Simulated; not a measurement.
CH3BOSi: geometry relaxation

CH3BOSi, set up with RKS BHLYP/STO-3G.

It belongs to a series of runs on one base structure; here: end point A relaxed.

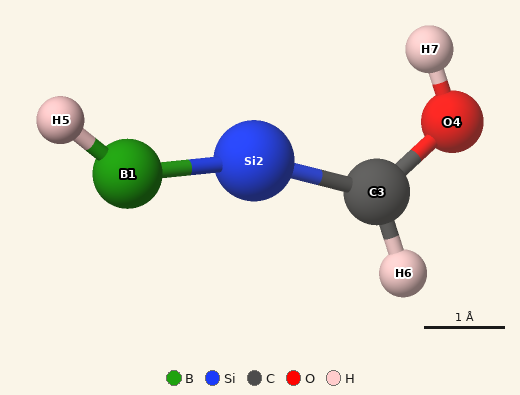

Figure 1. The structure as given in the input (ball-and-stick view, seen at a tilt; atoms are numbered from 1 in the order of the input). Bond lengths as drawn: B–H 1.16 Å, B–Si 1.80 Å, C–H 1.08 Å, C–O 1.39 Å, C–Si 1.78 Å and H–O 0.96 Å.

## Input
```yaml
crystal:
  periodic: [false, false, false]
  atoms:
    - { symbol: B, position_ang: [-2.12542, 0.90825, -0.84872] }
    - { symbol: Si, position_ang: [-0.5723, 0.24124, -0.22724] }
    - { symbol: C, position_ang: [0.66819, -0.43295, 0.85376] }
    - { symbol: O, position_ang: [1.97837, -0.78386, 0.54442] }
    - { symbol: H, position_ang: [-2.58007, 1.30821, -1.83929] }
    - { symbol: H, position_ang: [0.47776, -0.63779, 1.90098] }
    - { symbol: H, position_ang: [2.15347, -0.6031, -0.3839] }
basis:
  gaussian: { orbitals: STO-3G }
hamiltonian:
  xc: bhlyp
relax:
  f_tol: 0.02
  max_steps: 50
```

Hardware: 1 CPU thread, shared host.

Run as:
```bash
dft run input.yaml --threads 1 --pin off --max-ram 2048MiB --backend cpu --events-out ev --progress --plain --runs-dir out
```

## The program's output
```
Error: YAML parse error: error: line 14 column 7: hamiltonian.xc: unknown variant `bhlyp`, expected one of `lda`, `lda-pw`, `pw92`, `pbe`, `pbesol`, `rpbe`, `revpbe`, `blyp`, `pbe0`, `revpbe0`, `b3lyp`, `b3lyp5`, `hse06`, `wpbeh`, `hiss`, `lc_wpbe`, `cam_b3lyp`, `hf`, `r2scan`, `r2scanh`, `r2scan0`, `r2scan50`
  --> <input>:14:7
   |
12 |   gaussian: { orbitals: STO-3G }
13 | hamiltonian:
14 |   xc: bhlyp
   |       ^ hamiltonian.xc: unknown variant `bhlyp`, expected one of `lda`, `lda-pw`, `pw92`, `pbe`, `pbesol`, `rpbe`, `revpbe`, `blyp`, `pbe0`, `revpbe0`, `b3lyp`, `b3lyp5`, `hse06`, `wpbeh`, `hiss`, `lc_wpbe`, `cam_b3lyp`, `hf`, `r2scan`, `r2scanh`, `r2scan0`, `r2scan50`
15 | relax:
16 |   f_tol: 0.02
   |
```

## What the run reported

```json
{"quantity": "outcome", "value": "refused by the program"}
```

## Diagnosis

The program refused the input: “YAML parse error: error: line 14 column 7: hamiltonian.xc: unknown variant `bhlyp`, expected one of `lda`, `lda-pw`, `pw92`, `pbe`, `pbesol`, `rpbe`, `revpbe`, `blyp`, `pbe0`, `revpbe0`, `b3lyp`, `b3lyp5`, `hse06`, `wpbeh`, `hiss`, `lc_wpbe`, `cam_b3lyp`, `hf`, `r2scan`, `r2scanh`, `r2scan0`, `r2scan50` --> …”

The BHLYP/STO-3G relaxation behind this (7 atoms in its input) lasted 0.01 s of wall time on one thread (processor not recorded). The program was a development build.
